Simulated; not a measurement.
## Run report: Hf, geometry relaxation (part 1 of 2)

- system: Hf (P6₃/mmc, 2 atoms in the cell)
- method: DFT, PBEsol, PAW with the program's default frozen-core files, scalar-relativistic, no spin polarisation

Its volume is 0.68 times that of the source entry. It belongs to a series of runs on one base structure; here: shape and atoms relaxed at 0.68 of the volume. Figures and captions count atoms from 1; the log counts them from 0 in places.

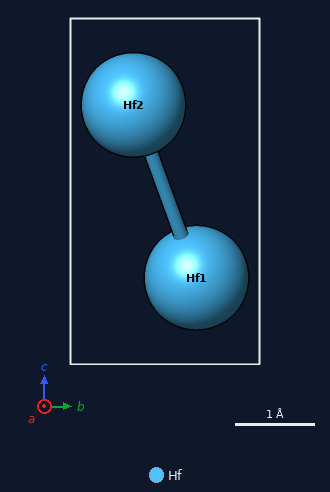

Figure 1. The starting structure (ball-and-stick view of the cell of the calculation, along the a axis; atoms are numbered from 1 in the order of the input). An atom can appear more than once, as a periodic image. Near neighbours in the periodic cell (some may lie outside the picture): Hf has 12 Hf at 2.72 to 2.78 Å.

Results in brief

| quantity | value |
| --- | --- |
| outcome | converged |
| space group (tolerance 0.01 Å) | P6₃/mmc (194) |
| electrons treated | 52 |
| free energy | −31193.3818 eV |
| Fermi energy | 30.807 eV |
| pressure | 81.89 GPa |
| final volume | 29.38 Å³ |
| largest force (length of the vector) at the end | under 0.001 eV/Å |
| final cell | a = 2.727 Å, b = 2.727 Å, c = 4.561 Å, α = 90.00°, β = 90.00°, γ = 120.00° |
| hardware | 1 thread of Arm Neoverse V1, 112 GiB of memory available, shared host |
| wall time | 35 s |
| peak memory | 0.4 GiB |

Remarks

Spin–orbit coupling is left out, which matters for Hf. The cell is under a pressure of 82 GPa at this level, so it is not at its equilibrium volume.

Input file
```yaml
crystal:
  lattice:
    - [2.7773252582, 0.0, 0.0]
    - [-1.3886626291, 2.4052342281, 0.0]
    - [0.0, 0.0, 4.3985381594]
  atoms:
    - { symbol: Hf, position: [0.3333333333, 0.6666666667, 0.25] }
    - { symbol: Hf, position: [0.6666666667, 0.3333333333, 0.75] }
kpoints:
  mp_grid: { grid: [15, 15, 9] }
scf:
  occupations: { method: fermi_dirac, width: 0.08 }
hamiltonian:
  xc: pbesol
  pseudopotentials: { kind: paw }
output:
  forces: true
  stress: true
  write_density: true
  write_potential: true
  elf: true
  volumetric_format: npy
relax:
  f_tol: 0.005
  max_steps: 30
  cell: { stress_tol: 0.23, fix: [volume] }
```

Launch command:
```bash
dft run input.yaml --threads 1 --pin off --max-ram 2048MiB --backend cpu --events-out ev --progress --plain --runs-dir out
```

What the program printed
```
Engine: dft, aarch64-unknown-linux-gnu
Pseudopotentials: kind: paw
Pseudopotential: Hf, paw, valence charge 26, recommended cutoff 420 eV (normal), Hf.paw
Functional definition: PBEsol
  exchange = pbesol_x
  correlation = pbesol_c
Crystal: 2 atoms, lattice volume = 29.383 Å³
Basis set: ecut = 420 eV, 579 PW (Γ), exchange–correlation on 40×40×60 points (8 copies of the dense FFT grid, shifted against one another)
Bands: 32, of which v1, the nominal top of the filled ones, is band 26 counted from 1 (25 counted from 0)
Symmetry: 24 space group operations
Space group: P63/mmc (ITA 194), of the structure as read, at distance tolerance 3.1e-5 Å
k-points: 135 of 2025
Non-local potential: Hf, projectors of the file, l = 0: 3, l = 1: 2, l = 2: 2, l = 3: 3
PAW form: soft (Blöchl's): semilocal exchange-correlation on the pseudo side does not see the compensation charge
PAW frozen core: Hf, regenerated for the run's functional, and the local potential with it (the file was generated under x = pbe(κ = 0.804, μ = 0.2195149727645171), c = pbe(β = 0.06672455060314922))
PAW one-centre angular grid: Hf, 590 points (default); XC on 64 Gauss nodes
Initial density: superposition of atomic densities (neutral atoms: chi_scale 0, normalization atom), corrected by the library's trained network
Initial wavefunctions: pseudopotential atomic-orbital guess
Functional: x = pbesol(κ = 0.804, μ = 0.12345679012345678), c = pbesol(β = 0.046)
SCF iter   1: F=—  HF=-31193.337204 eV  |F-HF|=—  |Δ(HF+E_count)|=         —  Δρ=6.00e-3  dr2=6.23e-3  ethr=1.77e-3  ⟨swp⟩=5.6  Hψ=16419  notcnv=0  defer=1
preconditioner: auto → Kerker (q_TF=auto, 3.001 Å⁻¹)  [metal: Δε(μ)=0.020 eV  Ē_g=18.321 eV  σ=0.080 eV  W_gap=0.06  n_scr=22 (ndim 8)  ℏωp=47.5 eV  f_vac=0.000  D(μ)=1.37/eV (n_scr^D=10)]
SCF iter   2: F=—  HF=-31193.343655 eV  |F-HF|=—  |Δ(HF+E_count)|=   6.45e-3  Δρ=3.66e-3  dr2=2.62e-3  ethr=1.20e-5  ⟨swp⟩=2.6  Hψ=8976  notcnv=0  defer=1
SCF iter   3: F=—  HF=-31193.344417 eV  |F-HF|=—  |Δ(HF+E_count)|=   7.62e-4  Δρ=9.75e-4  dr2=3.05e-4  ethr=5.04e-6  ⟨swp⟩=2.1  Hψ=7424  notcnv=0  defer=1
SCF iter   4: F=—  HF=-31193.344178 eV  |F-HF|=—  |Δ(HF+E_count)|=   2.39e-4  Δρ=3.77e-4  dr2=3.09e-5  ethr=5.87e-7  ⟨swp⟩=2.1  Hψ=7538  notcnv=0  defer=1
SCF iter   5: F=—  HF=-31193.344196 eV  |F-HF|=—  |Δ(HF+E_count)|=   1.80e-5  Δρ=9.00e-5  dr2=1.45e-6  ethr=5.95e-8  ⟨swp⟩=2.4  Hψ=7918  notcnv=0  defer=1
SCF iter   6: F=—  HF=-31193.344195 eV  |F-HF|=—  |Δ(HF+E_count)|=   5.90e-7  Δρ=1.86e-5  dr2=6.87e-8  ethr=1.92e-10  ⟨swp⟩=11.0  Hψ=40167  notcnv=0
SCF iter   7: F=-31193.344195 eV  HF=-31193.344195 eV  |F-HF|=3.44e-8  |Δ(HF+E_count)|=   9.56e-8  Δρ=5.16e-6  dr2=3.30e-9  ethr=1.32e-10  ⟨swp⟩=10.6  Hψ=36032  notcnv=0
SCF 1 converged in 7 iterations: F = -31193.344195 eV  dr2 = 3.30e-9
  Residual-converged pass: ⟨swp⟩=1.0  Hψ=4863  notcnv=0  max |occ|·‖R‖ = 7.0e-9 eV (tolerance 1.0e-8 eV)  dr2=3.30e-9  dr2_onsite=4.18e-8  max |Δocc| = 3.9e-11
  greatest PAW one-centre occupation: 0.998 electrons in one spin orbital (limit 2), on the Hf atom at site 1 (counted from 0), in its partial waves of l = 0
relax step   1: F+E_penalty+E_count = -31193.34419530 eV  Δ(F+E_penalty+E_count) = +0.000e0 eV  max|allowed force component| = 1.388e-16 eV/Å  Δτ_max = 0.0000 Å  P = +83.714 GPa  Ω = 29.383 Å³  fix = [volume]  reactions: volume +83.714 GPa  (7 SCF iters, dr2 threshold 1.00e-7 eV, accepted)
Basis set: ecut = 420 eV, 573 PW (Γ), exchange–correlation on 40×40×60 points (8 copies of the dense FFT grid, shifted against one another)
Initial density: handed on by an earlier stage of this run
Initial wavefunctions: those handed on with the density
iter 1 solved again at ethr=9.28e-6 eV; its pass at ethr=3.10e-3 eV (dr2=4.83e-3 eV) is discarded
SCF iter   1: F=—  HF=-31193.383295 eV  |F-HF|=—  |Δ(HF+E_count)|=         —  Δρ=4.90e-3  dr2=4.73e-3  ethr=9.28e-6  ⟨swp⟩=2.0  Hψ=25451  notcnv=0
preconditioner: auto → Kerker (q_TF=auto, 3.001 Å⁻¹)  [metal: Δε(μ)=0.041 eV  Ē_g=18.341 eV  σ=0.080 eV  W_gap=0.13  n_scr=22 (ndim 8)  ℏωp=47.5 eV  f_vac=0.000  D(μ)=1.40/eV (n_scr^D=10)]
SCF iter   2: F=—  HF=-31193.382384 eV  |F-HF|=—  |Δ(HF+E_count)|=   9.11e-4  Δρ=3.11e-3  dr2=2.17e-3  ethr=9.10e-6  ⟨swp⟩=1.0  Hψ=4320  notcnv=0
SCF iter   3: F=—  HF=-31193.381651 eV  |F-HF|=—  |Δ(HF+E_count)|=   7.33e-4  Δρ=3.38e-4  dr2=1.18e-5  ethr=4.17e-6  ⟨swp⟩=2.0  Hψ=4878  notcnv=0
SCF iter   4: F=—  HF=-31193.381645 eV  |F-HF|=—  |Δ(HF+E_count)|=   6.03e-6  Δρ=2.59e-4  dr2=5.79e-6  ethr=2.27e-8  ⟨swp⟩=3.1  Hψ=9521  notcnv=0
SCF iter   5: F=—  HF=-31193.381642 eV  |F-HF|=—  |Δ(HF+E_count)|=   2.90e-6  Δρ=1.10e-4  dr2=1.26e-6  ethr=1.11e-8  ⟨swp⟩=2.6  Hψ=8782  notcnv=0
SCF iter   6: F=-31193.381642 eV  HF=-31193.381642 eV  |F-HF|=1.62e-7  |Δ(HF+E_count)|=   6.65e-7  Δρ=2.41e-5  dr2=5.75e-8  ethr=3.85e-10  ⟨swp⟩=7.2  Hψ=33982  notcnv=0
SCF 2 converged in 6 iterations: F = -31193.381642 eV  dr2 = 5.75e-8
relax step   2: F+E_penalty+E_count = -31193.38164161 eV  Δ(F+E_penalty+E_count) = -3.745e-2 eV  max|allowed force component| = 3.331e-16 eV/Å  Δτ_max = 0.0000 Å  P = +81.813 GPa  Ω = 29.383 Å³  energy of the carried Pulay correction = -2.887e-5 eV  fix = [volume]  reactions: volume +81.813 GPa  (6 SCF iters, dr2 threshold 2.00e-7 eV, accepted)
iter 1 solved again at ethr=1.95e-8 eV; its pass at ethr=3.10e-3 eV (dr2=1.01e-5 eV) is discarded
SCF iter   1: F=—  HF=-31193.381738 eV  |F-HF|=—  |Δ(HF+E_count)|=         —  Δρ=2.57e-4  dr2=1.22e-5  ethr=1.95e-8  ⟨swp⟩=3.0  Hψ=22418  notcnv=0
preconditioner: auto → Kerker (q_TF=auto, 3.001 Å⁻¹)  [metal: Δε(μ)=0.028 eV  Ē_g=18.340 eV  σ=0.080 eV  W_gap=0.09  n_scr=22 (ndim 8)  ℏωp=47.5 eV  f_vac=0.000  D(μ)=1.43/eV (n_scr^D=10)]
SCF iter   2: F=—  HF=-31193.381739 eV  |F-HF|=—  |Δ(HF+E_count)|=   5.88e-7  Δρ=1.59e-4  dr2=5.45e-6  ethr=1.95e-8  ⟨swp⟩=1.0  Hψ=4320  notcnv=0
SCF iter   3: F=—  HF=-31193.381737 eV  |F-HF|=—  |Δ(HF+E_count)|=   1.18e-6  Δρ=3.63e-5  dr2=2.88e-7  ethr=1.05e-8  ⟨swp⟩=2.0  Hψ=6908  notcnv=0
SCF iter   4: F=-31193.381737 eV  HF=-31193.381737 eV  |F-HF|=6.64e-9  |Δ(HF+E_count)|=   7.02e-7  Δρ=1.83e-5  dr2=2.75e-8  ethr=3.85e-10  ⟨swp⟩=10.5  Hψ=39643  notcnv=0
SCF 3 converged in 4 iterations: F = -31193.381737 eV  dr2 = 2.75e-8
relax step   3: F+E_penalty+E_count = -31193.38173670 eV  Δ(F+E_penalty+E_count) = -9.509e-5 eV  max|allowed force component| = 2.220e-16 eV/Å  Δτ_max = 0.0000 Å  P = +81.892 GPa  Ω = 29.383 Å³  energy of the carried Pulay correction = -2.754e-5 eV  fix = [volume]  reactions: volume +81.892 GPa  (4 SCF iters, dr2 threshold 2.00e-7 eV, accepted)
Basis set: ecut = 420 eV, 573 PW (Γ), exchange–correlation on 40×40×64 points (8 copies of the dense FFT grid, shifted against one another)
Initial wavefunctions: pseudopotential atomic-orbital guess (no wavefunctions were taken with the density)
iter 1 solved again at ethr=1.78e-9 eV; its pass at ethr=3.10e-3 eV (dr2=9.25e-7 eV) is discarded
SCF iter   1: F=—  HF=-31193.381782 eV  |F-HF|=—  |Δ(HF+E_count)|=         —  Δρ=6.11e-5  dr2=1.46e-7  ethr=1.78e-9  ⟨swp⟩=6.0  Hψ=36230  notcnv=0
preconditioner: auto → Kerker (q_TF=auto, 3.001 Å⁻¹)  [metal: Δε(μ)=0.028 eV  Ē_g=18.339 eV  σ=0.080 eV  W_gap=0.09  n_scr=22 (ndim 8)  ℏωp=47.5 eV  f_vac=0.000  D(μ)=1.43/eV (n_scr^D=10)]
SCF iter   2: F=—  HF=-31193.381786 eV  |F-HF|=—  |Δ(HF+E_count)|=   3.52e-6  Δρ=3.48e-5  dr2=6.15e-8  ethr=2.81e-10  ⟨swp⟩=2.1  Hψ=6589  notcnv=0
SCF iter   3: F=—  HF=-31193.381786 eV  |F-HF|=—  |Δ(HF+E_count)|=   7.83e-8  Δρ=1.03e-5  dr2=6.15e-9  ethr=1.18e-10  ⟨swp⟩=2.5  Hψ=8232  notcnv=0
SCF iter   4: F=—  HF=-31193.381786 eV  |F-HF|=—  |Δ(HF+E_count)|=   1.14e-9  Δρ=2.28e-6  dr2=9.43e-10  ethr=1.18e-11  ⟨swp⟩=3.2  Hψ=9765  notcnv=0
SCF iter   5: F=-31193.381786 eV  HF=-31193.381786 eV  |F-HF|=4.73e-11  |Δ(HF+E_count)|=  6.55e-11  Δρ=4.55e-7  dr2=4.06e-11  ethr=1.00e-12  ⟨swp⟩=10.5  Hψ=31411  notcnv=0
SCF 4 converged in 5 iterations: F = -31193.381786 eV  dr2 = 4.06e-11
relax step   4: F+E_penalty+E_count = -31193.38178574 eV  Δ(F+E_penalty+E_count) = -4.904e-5 eV  max|allowed force component| = 2.220e-16 eV/Å  Δτ_max = 0.0000 Å  P = +81.890 GPa  Ω = 29.383 Å³  fix = [volume]  reactions: volume +81.890 GPa  stress off target by 1.71e-2 GPa on what of the cell is left free  SCF on the basis re-selected at this cell (its energy is not comparable with the rows above)  (5 SCF iters)
```

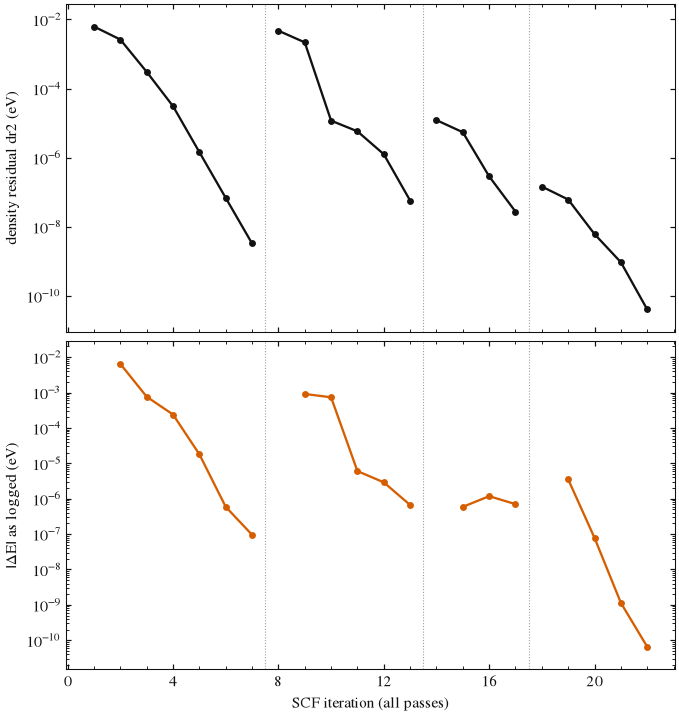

Figure 2. Convergence of the self-consistent field: density residual dr2 and size of the energy change against the SCF iteration. The dotted lines part the SCF passes of the relaxation: geometry steps, rejected trials and re-solves on a re-selected basis. The passes take 7, 6, 4 and 5 iterations.

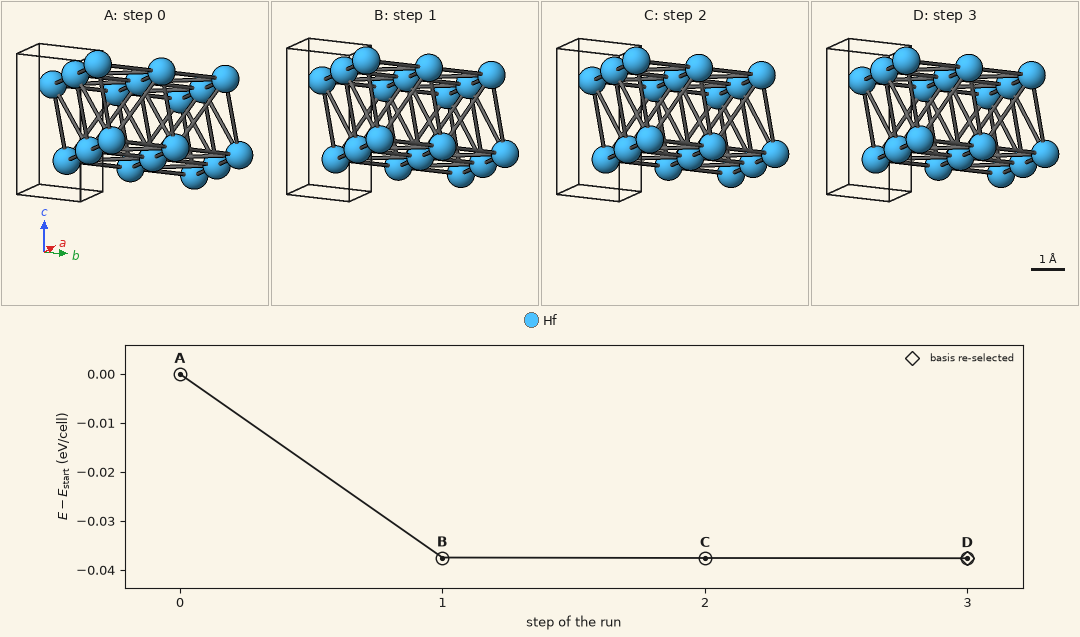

Figure 3. Frames of the relaxation (ball-and-stick view of the cell of the calculation, repeated 3 × 3 × 1, seen at an oblique angle) above the curves, on which the letters mark them (the first geometry is step 0 here and step 1 in the log).
